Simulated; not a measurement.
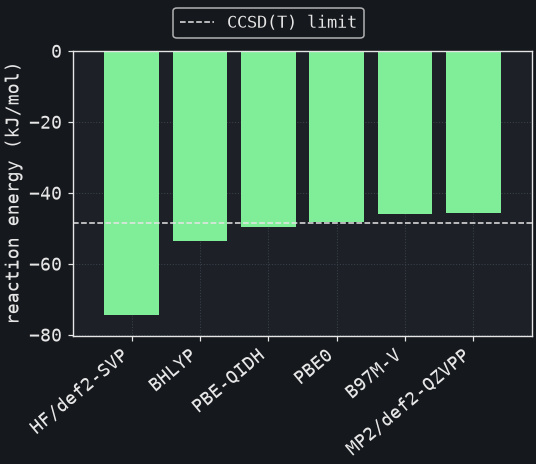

Electronic reaction energy of YN₂H₄Cl ([NH2][Y]([NH2])[Cl]) + ZrCl₃F ([F][Zr]([Cl])([Cl])[Cl]) → YNH₂Cl₂ ([NH2][Y]([Cl])[Cl]) + ZrNH₂Cl₂F ([NH2][Zr]([F])([Cl])[Cl]) (SMILES in brackets) at several levels (functionals in def2-TZVPP unless a basis is named), isolated molecules at PBE0-D4 triple-zeta geometries, minima by their frequencies, no zero-point or thermal terms. The line is frozen-core CCSD(T) at the basis limit (MP2 extrapolated from triple and quadruple zeta, plus CCSD(T) less MP2 in a smaller set). PBE-QIDH holds a correlation term that converges slowly with the basis, so part of the distance to the limit is basis error. No dispersion term is added to BHLYP, PBE-QIDH and PBE0. The distance of HF/def2-SVP and MP2/def2-QZVPP to the limit includes basis error. Core potentials past Kr.

Question: What range do the values span, the line included?

Answer: From −74.3 kJ/mol (HF/def2-SVP) to −45.7 kJ/mol (MP2/def2-QZVPP).

Question: What do zero-point energy and temperature add?

Answer: Zero-point change 0.3 kJ/mol; at 298.15 K and 1 bar the CCSD(T) limit plus thermal terms gives an enthalpy of reaction of −48.0 and a free energy of −52.9 kJ/mol (harmonic PBE0-D4 modes, ideal gas).

Note: outer-core shells are correlated without core-valence functions, which makes the correlated values less sure.
